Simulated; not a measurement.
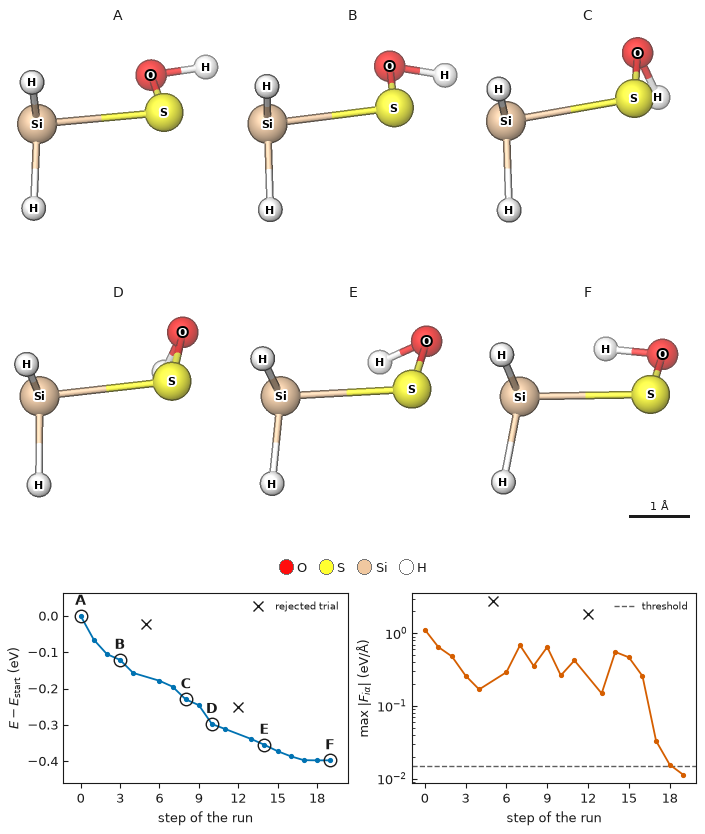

Frames of a relaxation of SiH3SO (charge −1), marked on the history of the run. A ball-and-stick model, seen from a free direction.

The run was meant to prepare an end point of a later path (torsion) calculation, from a guessed geometry; whether the relaxed structure still is that end point isn't judged here.

Computed with RKS PBE-D4/def2-TZVP.

Input
```yaml
crystal:
  periodic: [false, false, false]
  atoms:
    - { symbol: O, position_ang: [-1.20045, -1.5608, -0.34166] }
    - { symbol: S, position_ang: [0.44399, -1.24044, 0.11137] }
    - { symbol: Si, position_ang: [0.99613, -3.33553, 0.25311] }
    - { symbol: H, position_ang: [-1.57914, -0.66568, -0.44436] }
    - { symbol: H, position_ang: [1.62389, -3.34935, 1.59342] }
    - { symbol: H, position_ang: [2.19334, -3.35092, -0.61737] }
total_charge: -1
basis:
  gaussian: { orbitals: def2-TZVP }
hamiltonian:
  xc: pbe
  dispersion: d4
relax:
  f_tol: 0.015
  max_steps: 40
```

Launched with:
```bash
dft run input.yaml --threads 2 --pin off --max-ram 3072MiB --backend cpu --events-out ev --progress --plain --runs-dir out
```

### Describe the path.

The energy falls by 0.398 eV in 17 accepted moves (19 points after the start). The largest force component goes from 1.1 to 0.011 eV/Å. The line search rejected the trial steps at points 5, 12 of the run, counted from 0. H4 moves most after the best rigid fit: 1.19 Å. By element the largest moves are H 1.19 Å, O 0.71 Å, S 0.33 Å, Si 0.30 Å. Some distances before and after: Si3–H5 1.480 → 1.541 Å, O1–S2 1.736 → 1.767 Å, S2–Si3 2.171 → 2.194 Å, O1–H4 0.977 → 0.987 Å. Among the angles between lasting bonds that change: H5–Si3–H6 100.9° → 96.5°, S2–O1–H4 103.0° → 99.6°, O1–S2–Si3 94.6° → 97.7°. Among other motions, groups turn about O1–S2 by about 180°. From step 0 to 3: O1 moves most (0.17 Å), energy −0.121 eV. From step 3 to 8: H4 moves most (0.53 Å), energy −0.109 eV. From step 8 to 10: H4 moves most (0.38 Å), energy −0.068 eV. From step 10 to 14: H4 moves most (0.36 Å), energy −0.057 eV. From step 14 to 19: H4 moves most (0.30 Å), energy −0.043 eV.

Limits of the set-up: the basis has no diffuse functions, which an anion needs.

Timing: the PBE-D4/def2-TZVP relaxation behind this (6 atoms in its input) took 28 s of wall time on 2 threads of Intel Xeon Platinum 8488C (Sapphire Rapids), with a peak memory of 0.21 GiB. The host was shared, and the program was a development build.
